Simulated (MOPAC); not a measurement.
# C4H6 (Bicyclo[1.1.0]butane) at PM7

Aim: the vertical ionisation energy of C4H6 (Bicyclo[1.1.0]butane) at PM7, from 2 runs. 

Program for the calculation: MOPAC 23.2.5.

3 further runs of the same task are left out: 1 that didn't finish, 2 set aside as unsound or not needed.

### 1 The molecule

C4H6 has 10 atoms, charge 0, and is taken as a singlet. As SMILES, `C1C2CC12`. The shape was relaxed beforehand at PM7.

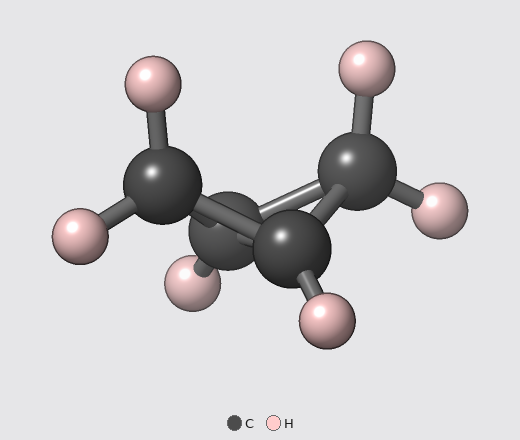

Viewed from a chosen angle; carbon dark grey, hydrogen pink.

### 2 The harmonic vibrations at PM7

c4h6.mop

```
PM7 FORCE THERMO(298,398,100) AUX(PRECISION=6) T=10M THREADS=1
frequencies of C4H6

C -0.503234 1 0.922789 1 -0.540173 1
C -0.465640 1 -0.586428 1 -0.374238 1
C 0.248990 1 -0.641915 1 0.964756 1
C 0.783316 1 0.200095 1 -0.180757 1
H -0.610919 1 1.339183 1 -1.537818 1
H -1.009625 1 1.547261 1 0.190088 1
H -0.868559 1 -1.356653 1 -0.973659 1
H -0.183606 1 -0.171015 1 1.842705 1
H 0.777968 1 -1.549798 1 1.240810 1
H 1.761264 1 0.299469 1 -0.566288 1
```

Command:

```bash
$ mopac c4h6.mop
```

c4h6.out:

```text
MOPAC v23.2.5
PM7 CALCULATION RESULTS
[...]
           Empirical Formula: C4 H6  =    10 atoms
      MOLECULAR POINT GROUP   :   C2v
[...]
 DIPOLE           X         Y         Z       TOTAL
 POINT-CHG.     0.022    -0.026    -0.038     0.051
 HYBRID         0.110    -0.128    -0.191     0.255
 SUM            0.133    -0.153    -0.229     0.306
          GRADIENT NORM =   0.00640
[...]
          ZERO POINT ENERGY      50.628 KCAL/MOL
[...]
 FREQUENCY           472.14         C  1 -- C  3         +14.7% (118.7%)    100.0%
[...]
 FREQUENCY           776.19         C  1 -- C  4         +11.9% ( 67.4%)     36.0%
[...]
 FREQUENCY          2781.40         C  1 -- H  5         +26.7% ( 51.2%)     96.3%
[...]
 FREQUENCY          2784.43         C  3 -- H  9         +26.3% ( 50.9%)     96.2%
[...]
 FREQUENCY          2804.38         C  2 -- H  7         +48.3% ( 70.8%)     99.9%
[...]
 FREQUENCY          2814.01         C  4 -- H 10         +46.7% ( 69.8%)    100.0%
[...]
   TEMP. (K)   PARTITION FUNCTION   H.O.F.    ENTHALPY  HEAT CAPACITY ENTROPY
                                   KCAL/MOL   CAL/MOLE    CAL/K/MOL  CAL/K/MOL
 298.00  VIB.     0.1286D+01                   534.5661     7.2027     2.2938
         ROT.     0.1215D+05                   888.2803     2.9808    21.6703
         INT.     0.1562D+05                  1422.8465    10.1836    23.9641
         TRA.     0.3846D+27                  1480.4672     4.9680    37.8841
         TOT.                       65.536    2903.3136    15.1516    61.8481
 298.00  VIB.     0.1286D+01                   534.5661     7.2027     2.2938
         ROT.     0.1215D+05                   888.2803     2.9808    21.6703
[...]
           FORCE CONSTANT IN CARTESIAN COORDINATES (Millidynes/A)
    ATOM   CHEMICAL       X               Y               Z
   NUMBER   SYMBOL  FORCE CONSTANT  FORCE CONSTANT  FORCE CONSTANT
      1       C        8.032126        5.986381        5.408286
      2       C        7.669522        8.468593        3.478399
      3       C        6.578307        7.440194        5.408293
      4       C        4.767317        4.587750       10.261447
      5       H        1.645744        2.910682        0.974039
      6       H        1.741099        1.236562        2.552408
      7       H        2.245467        2.782868        0.449364
      8       H        1.057513        1.920145        2.552411
      9       H        3.314656        1.241778        0.974031
     10       H        0.617845        0.606405        4.253448
[...]
 * JOB ENDED NORMALLY *
[...]
```

Run time: 0.1 s. Hardware: 1 thread of AMD EPYC 9R14 (Zen 4), shared host.

### 3 The doublet cation: the energy at PM7

c4h6.mop: that of step 2 with these lines changed.

```diff
@@ -1,3 +1,3 @@
-PM7 FORCE THERMO(298,398,100) AUX(PRECISION=6) T=10M THREADS=1
-frequencies of C4H6
+pm7 1scf doublet charge=1 uhf disp aux(precision=6) t=10m threads=1
+C4H6, PM7
```

Command:

```bash
$ mopac c4h6.mop
```

c4h6.out:

```text
MOPAC v23.2.5
PM7 CALCULATION RESULTS
[...]
           Empirical Formula: C4 H6  =    10 atoms
      MOLECULAR POINT GROUP   :   C2v
[...]
     SCF FIELD WAS ACHIEVED
[...]
                              SUM =        294.27315 KCAL/MOL = FINAL HEAT OF FORMATION
          TOTAL ENERGY            =       -559.61379 EV
          ELECTRONIC ENERGY       =      -1998.23357 EV
          CORE-CORE REPULSION     =       1438.61978 EV
          COSMO AREA              =         98.90 SQUARE ANGSTROMS
          COSMO VOLUME            =         83.71 CUBIC ANGSTROMS
          IONIZATION POTENTIAL    =         17.672175 EV
          ALPHA SOMO LUMO (EV)    =        -17.672 -5.827
          BETA  SOMO LUMO (EV)    =        -18.327 -9.545
          NO. OF ALPHA ELECTRONS  =         11
          NO. OF BETA  ELECTRONS  =         10
          MOLECULAR WEIGHT        =         54.0914         POINT GROUP:  C2v
[...]
                             CARTESIAN COORDINATES
   1    C       -0.503234000     0.922789000    -0.540173000
   2    C       -0.465640000    -0.586428000    -0.374238000
   3    C        0.248990000    -0.641915000     0.964756000
   4    C        0.783316000     0.200095000    -0.180757000
   5    H       -0.610919000     1.339183000    -1.537818000
   6    H       -1.009625000     1.547261000     0.190088000
   7    H       -0.868559000    -1.356653000    -0.973659000
   8    H       -0.183606000    -0.171015000     1.842705000
   9    H        0.777968000    -1.549798000     1.240810000
  10    H        1.761264000     0.299469000    -0.566288000
           Empirical Formula: C4 H6  =    10 atoms
[...]
              NET ATOMIC CHARGES AND DIPOLE CONTRIBUTIONS
  ATOM NO.   TYPE          CHARGE      No. of ELECS.   s-Pop       p-Pop
    1          C          -0.257785        4.2578     1.08750     3.17028
    2          C           0.039612        3.9604     1.12762     2.83277
    3          C          -0.257779        4.2578     1.08750     3.17028
    4          C           0.039620        3.9604     1.12761     2.83277
    5          H           0.228178        0.7718     0.77182
    6          H           0.256915        0.7431     0.74308
    7          H           0.233074        0.7669     0.76693
    8          H           0.256915        0.7431     0.74309
    9          H           0.228178        0.7718     0.77182
   10          H           0.233072        0.7669     0.76693
 DIPOLE           X         Y         Z       TOTAL
 POINT-CHG.     0.030    -0.035    -0.051     0.068
 HYBRID         0.198    -0.231    -0.340     0.456
 SUM            0.228    -0.266    -0.390     0.524
[...]
                    (S**2)  =    0.763473
[...]
 * JOB ENDED NORMALLY *
[...]
```

Wall time 0.04 s (1 thread of AMD EPYC 9R14 (Zen 4), shared host).

### 4 Summary of results

Level: PM7.

| quantity | value |
| --- | --- |
| run 2, PM7: heat of formation | 65.5 kcal/mol |
| run 2, PM7: lowest harmonic wavenumber | 472 cm⁻¹ |
| run 2, PM7: highest harmonic wavenumber | 2814 cm⁻¹ |
| run 2, PM7: zero-point energy | 211.8 kJ/mol |
| doublet cation: total energy | -20.56543 Eh |
| doublet cation: HOMO energy (over α and β) | -17.67 eV |
| doublet cation: LUMO energy (over α and β) | -9.54 eV |
| doublet cation: dispersion energy | -0.66 kJ/mol |
| doublet cation: heat of formation | 294.3 kcal/mol |
| doublet cation: ⟨S²⟩ | 0.763 |
| vertical ionisation energy (to the doublet cation) | 9.919 eV |

In words: Removing an electron at fixed nuclei costs 9.92 eV (957 kJ/mol). All 24 modes (run 2, PM7) are real, so the shape is a minimum at this level.
